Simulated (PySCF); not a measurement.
# C4H5F2N: what the fields show

Input file:

```
{"job": {"kind": "nmr", "xc": "PBE0", "basis": "pcSseg-1"}, "charge": 0, "multiplicity": 1}
N     -1.977290    -0.728446     0.800164
C     -0.878613    -1.054483     0.289539
C      0.238811    -0.191525    -0.128283
C      1.326480    -0.757082    -0.648736
F      2.379151    -0.052423    -1.072327
C      0.117170     1.303411     0.008338
F     -0.221935     1.661445     1.291204
H     -2.112104     0.265647     0.975494
H     -0.718550    -2.116089     0.118219
H      1.461730    -1.819714    -0.792223
H     -0.677210     1.687633    -0.645147
H      1.063557     1.800940    -0.222268
```

Command:

```sh
OMP_NUM_THREADS=1 python probes_run.py task.json out
```

Geometry: GFN2-xTB.

Level of theory: PySCF, PBE0/pcSseg-1, SCF density, gas phase, non-relativistic.

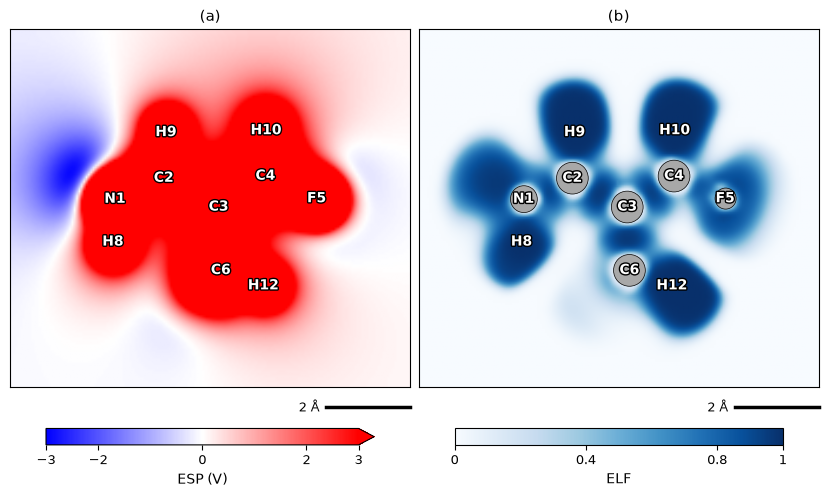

Figure 1. (a) molecular electrostatic potential; (b) ELF on the plane of atoms F5, C4 and H10. Grey discs cover the atomic cores in the ELF map.

Interpret the plot.

Answer. The plane passes through N, C, F and H nuclei. C–N (1.25 Å): the ELF peaks at about 0.90 between the atoms (a short, multiple covalent bond). C–C (1.33 Å): the ELF peaks at about 0.95 between the atoms (a short, multiple covalent bond). C–F (1.34 Å): the ELF peaks at about 0.85 between the atoms, as expected for a polar covalent bond. N–H (1.02 Å): the ELF climbs to about 1 towards the hydrogen, as it does in any bond to H: an ordinary covalent bond to hydrogen. C–C (1.47 Å): the ELF peaks at about 0.95 between the atoms: a covalent bond. The ELF also peaks beside F5 and N1, away from the bonds: lone-pair regions. In this plane, outside the dense part of the molecule, the potential is most negative (−2.9 V) near N1.

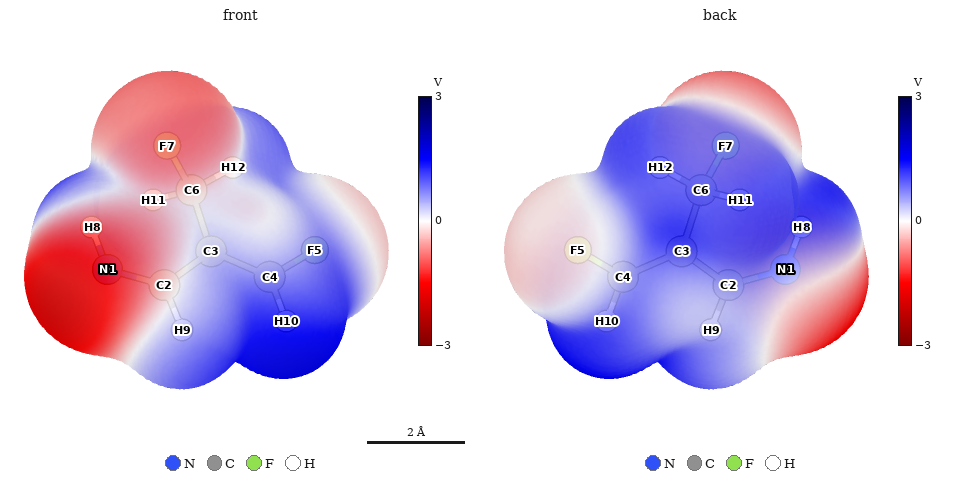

Figure 2. The electrostatic potential painted on the density surface at 0.002 e/bohr³, seen from the front and from behind; the colour scale runs from red (negative) to blue (positive).

Describe the electrostatic potential map.

Answer. The most negative region (about −2.0 V) lies over N1, the most positive (about +1.7 V) over H10. N1 is a likely acceptor of a hydrogen bond.

The PBE0/pcSseg-1 NMR shielding run behind this (12 atoms in its input) took 18 s of wall time on one thread of Intel Xeon Platinum 8488C, with a peak memory of 0.7 GiB. The host was shared, so the time is rough.
